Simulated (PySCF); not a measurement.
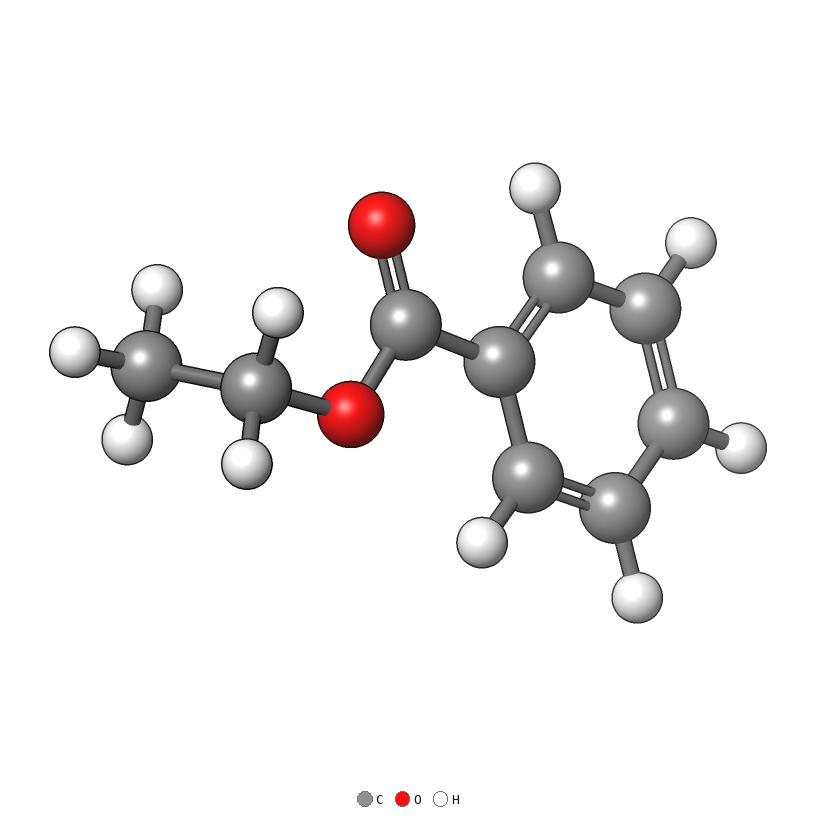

A ball-and-stick model of a molecule. Multiple sticks mark multiple bonds (one Kekulé form).

The geometry was computed by an optimisation with GFN2-xTB. No frequency run is at hand to confirm it as a minimum.

> Which formula does it have?

C9H10O2, 21 atoms: 9 carbon, 10 hydrogen and 2 oxygen.

> Give a SMILES string for it.

CCOC(=O)c1ccccc1

> Give the symmetry (Schoenflies symbol).

C1.

> Name functional groups in it.

Among them: ester.

The parts below concern this one geometry. Atoms keep their numbers from picture to picture.

Shape

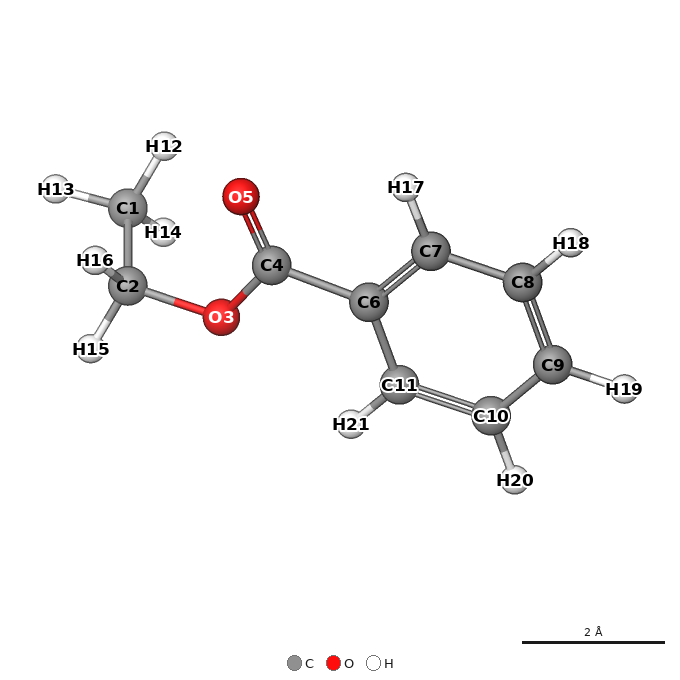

No frequency run is at hand to confirm it as a minimum.

List the bonds and their lengths. Leave out bonds to hydrogen.

```json
{"bond": "C1–C2", "length (Å)": "1.522", "order": "single"}
{"bond": "C2–O3", "length (Å)": "1.426", "order": "single"}
{"bond": "O3–C4", "length (Å)": "1.341", "order": "single"}
{"bond": "C4–O5", "length (Å)": "1.208", "order": "double"}
{"bond": "C4–C6", "length (Å)": "1.484", "order": "single"}
{"bond": "C6–C7", "length (Å)": "1.393", "order": "aromatic"}
{"bond": "C6–C11", "length (Å)": "1.392", "order": "aromatic"}
{"bond": "C7–C8", "length (Å)": "1.382", "order": "aromatic"}
{"bond": "C8–C9", "length (Å)": "1.386", "order": "aromatic"}
{"bond": "C9–C10", "length (Å)": "1.386", "order": "aromatic"}
{"bond": "C10–C11", "length (Å)": "1.382", "order": "aromatic"}
```

NMR shielding

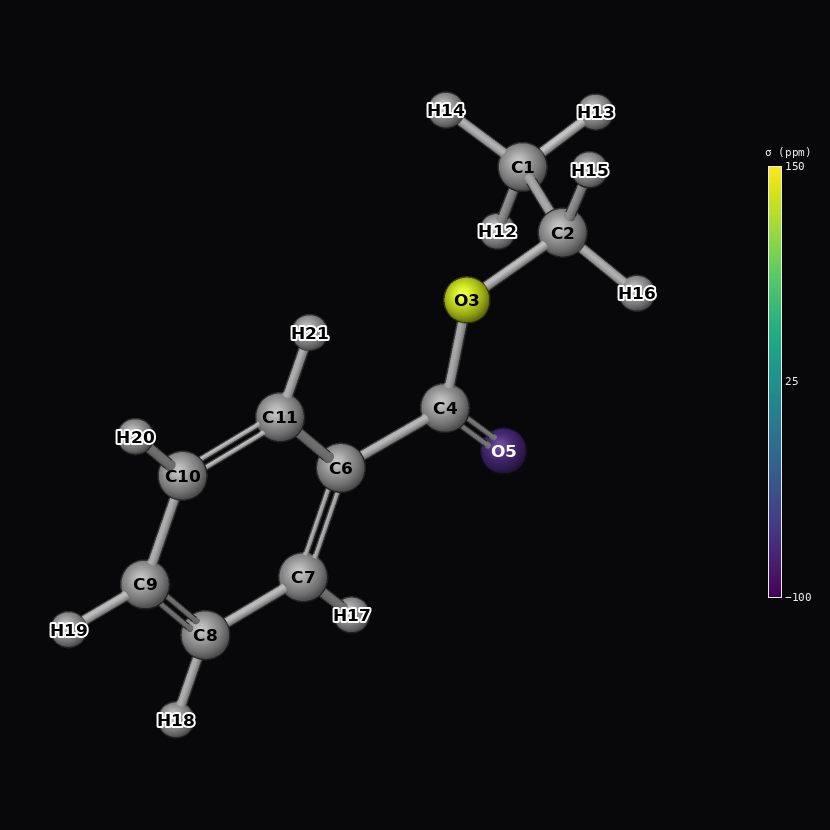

Atoms are coloured by their isotropic NMR shieldings (O only, the others grey). No frequency run is at hand to confirm it as a minimum. Properties computed with GIAO PBE0/pcSseg-1 NMR shielding, non-relativistic, gas phase (PySCF 2.14.0).

Give the isotropic NMR shieldings of the O atoms atom by atom.

```json
{"atom": "O3", "σ (ppm)": "131.4"}
{"atom": "O5", "σ (ppm)": "−71.2"}
```

Dipole moment

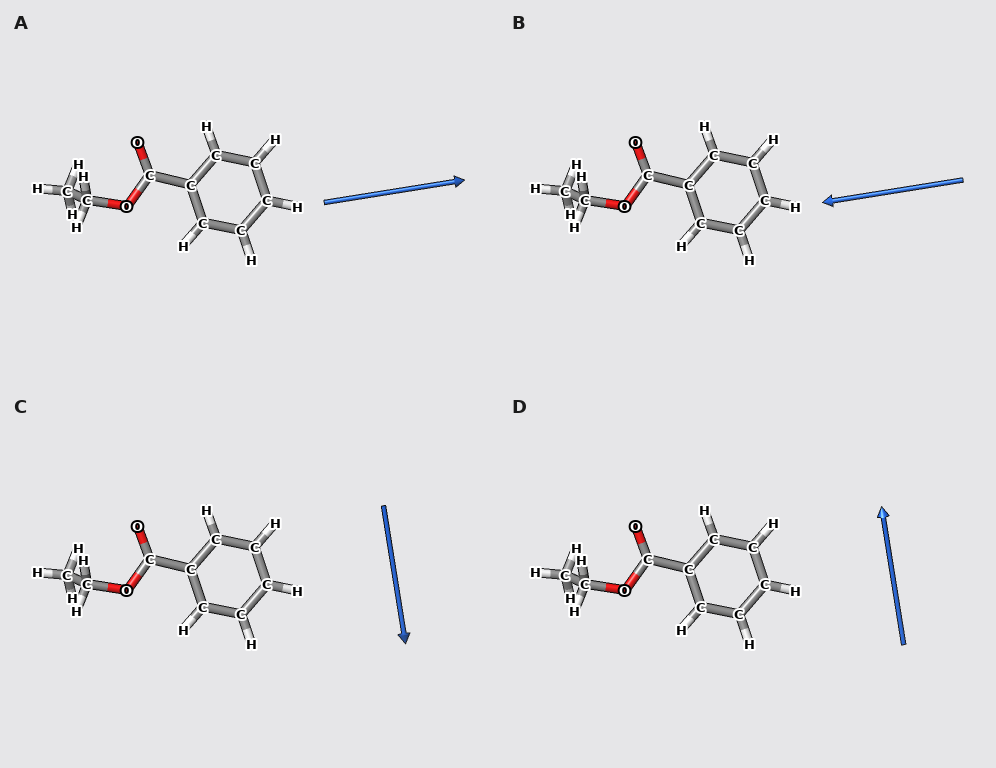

The same molecule four times, each with an arrow. No frequency run is at hand to confirm it as a minimum. Level of theory: PBE0/pcSseg-1, gas phase (PySCF 2.14.0).

> Which arrow points along the dipole moment, from the negative to the positive end?

C. The dipole moment is 1.89 D.

Charges

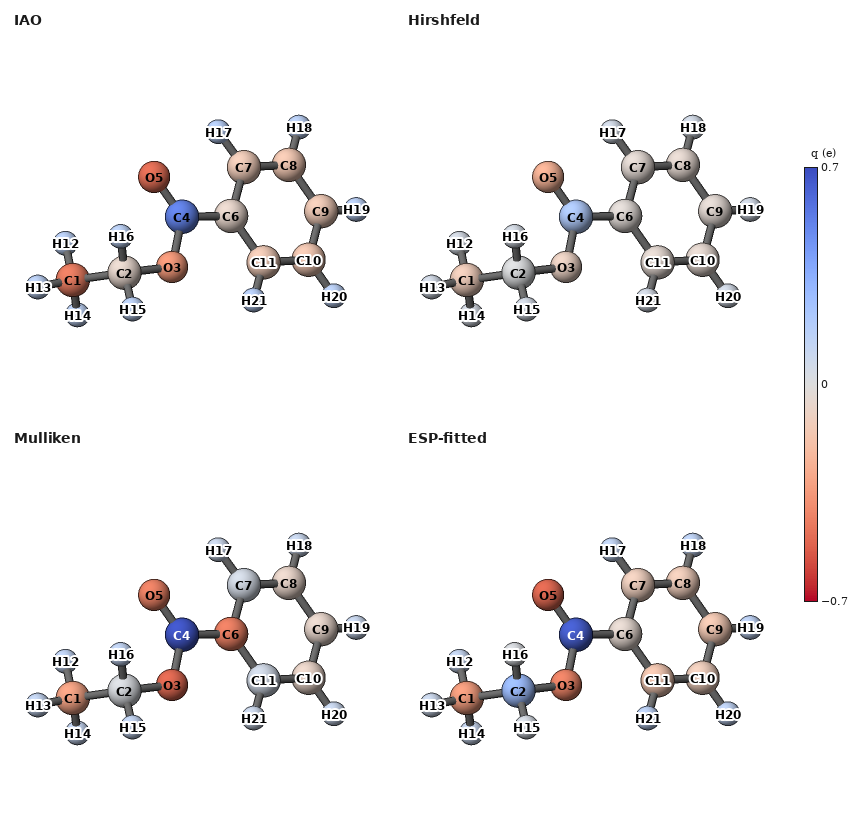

Atomic charges of one calculation by 4 schemes, on one colour scale. No frequency run is at hand to confirm it as a minimum. Computed with PBE0/pcSseg-1 (PySCF 2.14.0).

> On which atom do the schemes disagree most?

On C4 (from 0.21 to 0.66 e).

List the charges (e), one line for each set of equivalent atoms.

```json
{"atom": "C1", "IAO": "−0.43", "Hirshfeld": "−0.12", "Mulliken": "−0.31", "ESP-fitted": "−0.33"}
{"atom": "C2", "IAO": "−0.06", "Hirshfeld": "0.01", "Mulliken": "0.02", "ESP-fitted": "0.28"}
{"atom": "O3", "IAO": "−0.35", "Hirshfeld": "−0.09", "Mulliken": "−0.50", "ESP-fitted": "−0.42"}
{"atom": "C4", "IAO": "0.51", "Hirshfeld": "0.21", "Mulliken": "0.66", "ESP-fitted": "0.63"}
{"atom": "O5", "IAO": "−0.48", "Hirshfeld": "−0.25", "Mulliken": "−0.42", "ESP-fitted": "−0.50"}
{"atom": "C6", "IAO": "−0.06", "Hirshfeld": "−0.02", "Mulliken": "−0.43", "ESP-fitted": "−0.05"}
{"atom": "C7", "IAO": "−0.13", "Hirshfeld": "−0.04", "Mulliken": "0.05", "ESP-fitted": "−0.11"}
{"atom": "C8", "IAO": "−0.15", "Hirshfeld": "−0.04", "Mulliken": "−0.07", "ESP-fitted": "−0.13"}
{"atom": "C9", "IAO": "−0.14", "Hirshfeld": "−0.04", "Mulliken": "−0.06", "ESP-fitted": "−0.15"}
{"atom": "C10", "IAO": "−0.15", "Hirshfeld": "−0.05", "Mulliken": "−0.08", "ESP-fitted": "−0.12"}
{"atom": "C11", "IAO": "−0.13", "Hirshfeld": "−0.04", "Mulliken": "0.06", "ESP-fitted": "−0.16"}
{"atom": "H12", "IAO": "0.16", "Hirshfeld": "0.04", "Mulliken": "0.14", "ESP-fitted": "0.11"}
{"atom": "H13", "IAO": "0.15", "Hirshfeld": "0.05", "Mulliken": "0.12", "ESP-fitted": "0.08"}
{"atom": "H14", "IAO": "0.15", "Hirshfeld": "0.04", "Mulliken": "0.12", "ESP-fitted": "0.10"}
{"atom": "H15", "IAO": "0.15", "Hirshfeld": "0.05", "Mulliken": "0.12", "ESP-fitted": "0.03"}
{"atom": "H16", "IAO": "0.15", "Hirshfeld": "0.04", "Mulliken": "0.13", "ESP-fitted": "0.02"}
{"atom": "H17", "IAO": "0.17", "Hirshfeld": "0.05", "Mulliken": "0.09", "ESP-fitted": "0.13"}
{"atom": "H18", "IAO": "0.16", "Hirshfeld": "0.05", "Mulliken": "0.09", "ESP-fitted": "0.14"}
{"atom": "H19", "IAO": "0.16", "Hirshfeld": "0.05", "Mulliken": "0.09", "ESP-fitted": "0.14"}
{"atom": "H20", "IAO": "0.16", "Hirshfeld": "0.05", "Mulliken": "0.09", "ESP-fitted": "0.14"}
{"atom": "H21", "IAO": "0.17", "Hirshfeld": "0.05", "Mulliken": "0.08", "ESP-fitted": "0.15"}
```

Mulliken values depend strongly on the basis set and can even reverse the polarity of a bond.

Run times: two timed runs behind this (PBE0/pcSseg-1 NMR shielding; inputs of 21 atoms) needed 48 s of wall time each, on one thread (processor not recorded).
